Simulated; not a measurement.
**Run report: RbCl, band-structure calculation**

The run: band-structure calculation of RbCl (Pm-3m, 2 atoms in the cell). Method and program: DFT, PBE, all-electron LAPW, scalar-relativistic, no spin polarisation.

It belongs to a series of runs on one base structure; here: volume scaled by 0.55, LAPW.

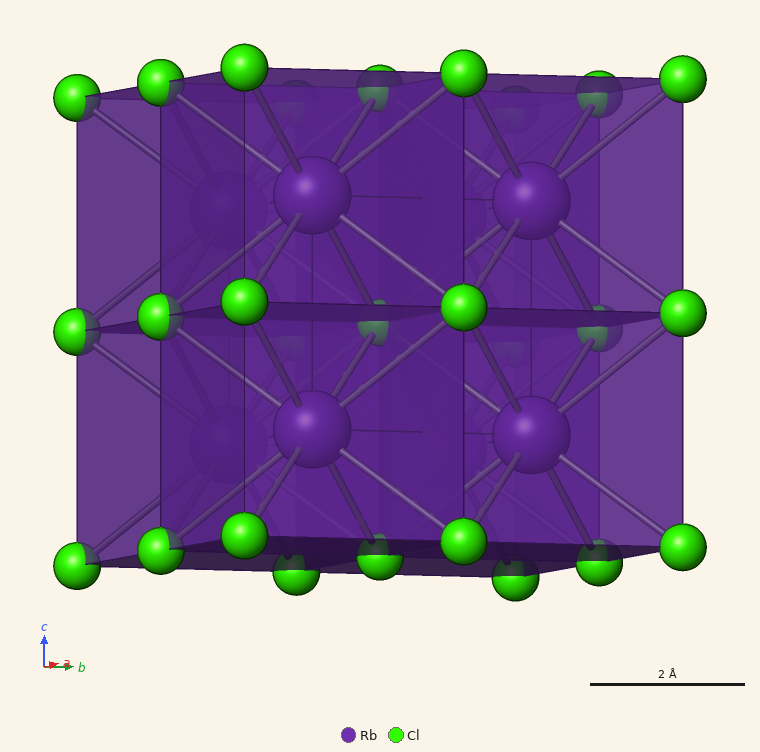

Fig. 1: The input geometry (polyhedral view of the cell of the calculation, seen at an oblique angle; polyhedra are completed across the faces of the cell).

**Results in brief**

```tsv
quantity	value
outcome	converged
space group (tolerance 0.01 Å)	Pm-3m (221)
electrons in bands (core shells apart)	42
free energy	−93679.6949 eV
Fermi energy	17.077 eV
gap on the k-point mesh	3.25 eV
pressure	92.42 GPa
largest force (length of the vector)	under 0.001 eV/Å
hardware	1 thread of Arm Neoverse V1, 24 GiB of memory available, shared host
wall time	8.4 s
peak memory	0.27 GiB
```

**Remarks**

The cell is under a pressure of 92 GPa at this level, so it is not at its equilibrium volume.

**The input**
```yaml
crystal:
  lattice:
    - [3.064261552, 0.0, 0.0]
    - [0.0, 3.064261552, 0.0]
    - [0.0, 0.0, 3.064261552]
  atoms:
    - { symbol: Rb, position: [0.0, 0.0, 0.0] }
    - { symbol: Cl, position: [0.5, 0.5, 0.5] }
kpoints:
  mp_grid: { grid: [8, 8, 8] }
  band_path:
    path:
      - [0.0, 0.0, 0.0]
      - [0.0, 0.5, 0.0]
      - [0.5, 0.5, 0.0]
      - [0.0, 0.0, 0.0]
      - [0.5, 0.5, 0.5]
      - [0.0, 0.5, 0.0]
      - [0.5, 0.5, 0.5]
      - [0.5, 0.5, 0.0]
    npoints: 6
scf:
  occupations: { method: fermi_dirac, width: 0.03 }
hamiltonian:
  xc: pbe
  pseudopotentials: { kind: all_electron, lapw: { basis_error: 0.001 } }
output:
  forces: true
  stress: true
  eigenvalues: true
  populations: true
```

Run as:
```bash
dft run input.yaml --threads 1 --pin off --max-ram 2048MiB --backend cpu --events-out ev --progress --plain --runs-dir out
```

**Output**
```
Rb: projections on atomic orbitals take those of the free atom 1s2 2s2 2p6 3s2 3p6 3d10 4s2 4p6 5s1, of charge +0.00 (hamiltonian.pseudopotentials.projection_atoms)
Cl: projections on atomic orbitals take those of the free atom 1s2 2s2 2p6 3s2 3p5, of charge +0.00 (hamiltonian.pseudopotentials.projection_atoms)
LAPW: plane waves up to 7.251 Å⁻¹, error target 1.0e-3 eV per atom; small_component_spin mean_spin; Cl in spheres of 1.282 Å, 15 of its electrons in bands, Dirac shells []; Rb in spheres of 1.372 Å, 27 of its electrons in bands, Dirac shells [] (how accurate: hamiltonian.pseudopotentials.lapw.basis_error, Limitations)
Engine: dft, aarch64-unknown-linux-gnu
Pseudopotentials: kind: all_electron
Pseudopotential: Rb, LAPW, valence charge 27, lapw/all_electron/scalar/gaussian/Rb, Koelling and Harmon's equation, gaussian nucleus
Pseudopotential: Cl, LAPW, valence charge 15, lapw/all_electron/scalar/gaussian/Cl, Koelling and Harmon's equation, gaussian nucleus
Functional definition: PBE
  parameter kappa = 0.804
  parameter beta = 0.06672455060314922
  exchange = pbe_x(kappa = kappa, mu = beta*pi^2/3)
  correlation = pbe_c(beta = beta)
Crystal: 2 atoms, lattice volume = 28.772 Å³
Basis set: ecut = 200.29887541440777 eV, 179 PW (Γ), exchange–correlation at level 2
Bands: 26, of which v1, the nominal top of the filled ones, is band 21 counted from 1 (20 counted from 0)
Symmetry: 48 space group operations
Space group: Pm-3m (ITA 221), of the structure as read, at distance tolerance 3.1e-5 Å
k-points: 35 of 512
Non-local potential: Rb, projectors of the file, none
Non-local potential: Cl, projectors of the file, none
Initial density: superposition of atomic densities (chi_scale 0.1, normalization cell, long waves kept (reshape's long-wave potential 0.00 eV rms))
Initial wavefunctions: plane waves of lowest kinetic energy (no species holds an atomic orbital)
Functional: x = pbe(κ = 0.804, μ = 0.2195149727645171), c = pbe(β = 0.06672455060314922)
iter 1 solved again at ethr=1.30e-3 eV; its pass at ethr=1.00e-1 eV (dr2=5.46e-1 eV) is discarded
SCF iter   1: F=—  HF=-93680.091210 eV  |F-HF|=—  |Δ(HF+E_count)|=         —  Δρ=3.48e-2  dr2=5.46e-1  ethr=1.30e-3  ⟨swp⟩=2.2  Hψ=5784  notcnv=0
preconditioner: auto → Resta (q_TF=auto, 2.906 Å⁻¹)  ε∞=3.1  [insulator: Δε(μ)=4.080 eV  Ē_g=19.180 eV  σ=0.030 eV  W_gap=1.00  n_scr=18 (ndim 8)  ℏωp=27.7 eV  f_vac=0.000  D(μ)=0.00/eV (n_scr^D=0)  ε∞_Penn≈3.1]
SCF iter   2: F=—  HF=-93679.715603 eV  |F-HF|=—  |Δ(HF+E_count)|=   3.76e-1  Δρ=1.53e-2  dr2=1.16e-1  ethr=1.30e-3  ⟨swp⟩=3.0  Hψ=2923  notcnv=0  defer=2
SCF iter   3: F=—  HF=-93679.695148 eV  |F-HF|=—  |Δ(HF+E_count)|=   2.05e-2  Δρ=7.66e-3  dr2=3.08e-2  ethr=2.75e-4  ⟨swp⟩=2.1  Hψ=2811  notcnv=0
iter 4 solved again at ethr=4.58e-7 eV; its pass at ethr=7.33e-5 eV (dr2=1.92e-4 eV) is discarded
SCF iter   4: F=—  HF=-93679.695275 eV  |F-HF|=—  |Δ(HF+E_count)|=   1.28e-4  Δρ=8.82e-4  dr2=1.92e-4  ethr=4.58e-7  ⟨swp⟩=2.0  Hψ=4675  notcnv=0
SCF iter   5: F=—  HF=-93679.694960 eV  |F-HF|=—  |Δ(HF+E_count)|=   3.16e-4  Δρ=3.32e-4  dr2=1.40e-5  ethr=4.57e-7  ⟨swp⟩=2.1  Hψ=2643  notcnv=0
SCF iter   6: F=—  HF=-93679.694931 eV  |F-HF|=—  |Δ(HF+E_count)|=   2.82e-5  Δρ=1.03e-4  dr2=1.78e-6  ethr=3.33e-8  ⟨swp⟩=2.7  Hψ=2695  notcnv=0
SCF iter   7: F=—  HF=-93679.694922 eV  |F-HF|=—  |Δ(HF+E_count)|=   9.40e-6  Δρ=2.21e-5  dr2=1.31e-7  ethr=4.24e-9  ⟨swp⟩=3.0  Hψ=2792  notcnv=0
SCF iter   8: F=-93679.694922 eV  HF=-93679.694922 eV  |F-HF|=6.84e-10  |Δ(HF+E_count)|=   9.52e-8  Δρ=2.67e-6  dr2=1.91e-9  ethr=3.13e-10  ⟨swp⟩=3.0  Hψ=2798  notcnv=0
SCF 1 converged in 8 iterations: F = -93679.694922 eV  dr2 = 1.91e-9
NSCF: frozen V_eff on 43 k-points
SCF converged after 8 iterations
Free energy (F): -93679.694922 eV
Harris-Foulkes:  -93679.694922 eV  (|F-HF|=6.84e-10)
Internal energy: -93679.694922 eV  (E = F + TS)
E sigma→0 (E₀):  -93679.694922 eV
Fermi energy:    17.076880 eV
--- Per-component energies (eV) ---
  E_band       = -3930.529404
  E_kinetic    = 96073.610983
  E_xc         = -3522.833412
  E_electrostatic = -186230.472493  (all electrons and nuclei)
  E_smearing   = -0.000000  (= −TS)
  E_closure    = 0.000000  (closes the sum)
  E_atoms      = -93677.926315  (free atoms, spherical and without spin; not in F)
  Σ components = -93679.694922   (vs F -93679.694922, Δ=0.00e0)
  Basis errors (estimates in eV, not in F): energy 4.2e-4 per atom: plane waves 3.9e-4 (2.0e-4 summed), levels above the bands 1.5e-152, relativity 5.6e-8, radial functions 3.5e-5, core shells 1.5e-14; eigenvalues (radial functions only) 3.0e-5; not estimated: angular momenta, meshes, grids; target (lapw.basis_error) 1.0e-3; muffin-tin radii Cl 1.282 Å, Rb 1.372 Å
--- Forces (eV/Å), atoms counted from 1 ---
  atom   1  Rb     0.00000000     0.00000000     0.00000000
  atom   2  Cl     0.00000000    -0.00000000    -0.00000000
  max |Σ_I F_I| component: 3.98e-31 eV/Å
--- Stress (GPa, compression-positive) ---
       92.418753      -0.000000       0.000000
       -0.000000      92.418753       0.000000
        0.000000       0.000000      92.418753
  P = ⅓ Tr σ = 92.4188 GPa (924.188 kbar)
--- Band table (eV; the first three rows and the last of 35) ---
  k-point 0: bands = ["-274.5835", "-228.9082", "-201.4582", "-201.4582", "-201.4582", "-167.7851", "-167.7851", "-167.7851", "-80.6319", "-80.6319", "-80.6291", "-80.6291", "-80.6291", "-10.3923", "0.8286", "6.6507", "6.6507", "6.6507", "15.4462", "15.4462", "15.4462", "18.6954", "18.6954", "26.3741", "27.4914", "27.4914"]
  k-point 1: bands = ["-274.5835", "-228.9082", "-201.4582", "-201.4582", "-201.4582", "-167.7851", "-167.7851", "-167.7851", "-80.6319", "-80.6319", "-80.6291", "-80.6291", "-80.6291", "-10.2987", "0.5778", "6.6089", "6.7589", "6.7589", "14.6743", "15.2065", "15.2065", "18.9263", "19.7683", "27.0645", "27.4327", "27.4327"]
  k-point 2: bands = ["-274.5835", "-228.9082", "-201.4582", "-201.4582", "-201.4582", "-167.7851", "-167.7851", "-167.7851", "-80.6319", "-80.6317", "-80.6291", "-80.6291", "-80.6291", "-10.0576", "-0.0683", "6.7133", "7.0432", "7.0432", "13.1319", "14.6055", "14.6055", "19.6120", "22.3406", "27.1511", "27.5502", "27.5502"]
  k-point 34: bands = ["-274.5835", "-228.9082", "-201.4582", "-201.4582", "-201.4582", "-167.7851", "-167.7851", "-167.7851", "-80.6313", "-80.6313", "-80.6292", "-80.6292", "-80.6292", "-8.7263", "1.7967", "5.1188", "5.1188", "5.1188", "10.3001", "10.3001", "10.3001", "28.9705", "28.9705", "28.9705", "29.7985", "29.7985"]
--- Löwdin populations: 2 sites ---
  site symbol       q [e]
     0     Rb     36.1604
     1     Cl     17.6586
  spilling = 0.003352 (of n_electrons = 54.000000)
```

**File populations.tsv**
```
# site	symbol	l	j	q
# orbitals = lowdin
# n_electrons = 54.000000
# spilling = 0.003352
# projection_atom_Rb: 1s2 2s2 2p6 3s2 3p6 3d10 4s2 4p6 5s1
# projection_atom_Cl: 1s2 2s2 2p6 3s2 3p5
0	Rb	0_1S	-	1.999993
0	Rb	0_2S	-	1.999686
0	Rb	0_3S	-	1.994052
0	Rb	0_4S	-	1.886195
0	Rb	0_5S	-	0.335040
0	Rb	1_2P	-	5.999999
0	Rb	1_3P	-	5.999821
0	Rb	1_4P	-	5.945603
0	Rb	2_3D	-	9.999987
1	Cl	0_1S	-	1.999918
1	Cl	0_2S	-	1.994725
1	Cl	0_3S	-	1.867812
1	Cl	1_2P	-	5.999835
1	Cl	1_3P	-	5.796342
```

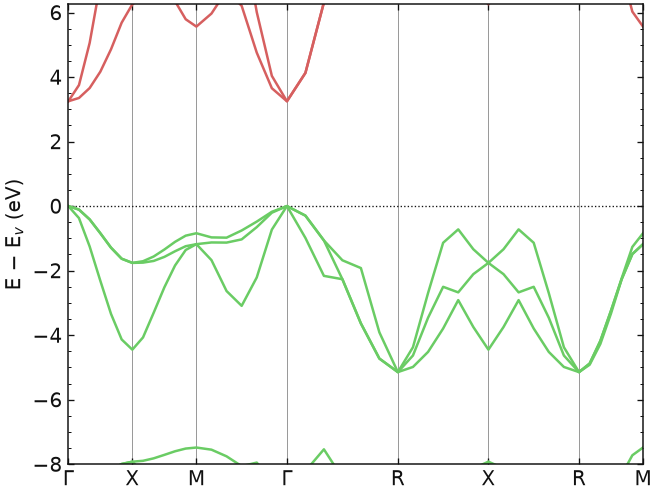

Fig. 2: Band structure along Γ–X–M–Γ–R–X–R–M, with energies from the valence-band top. There is a gap of 3.25 eV on this path, direct, at Γ.
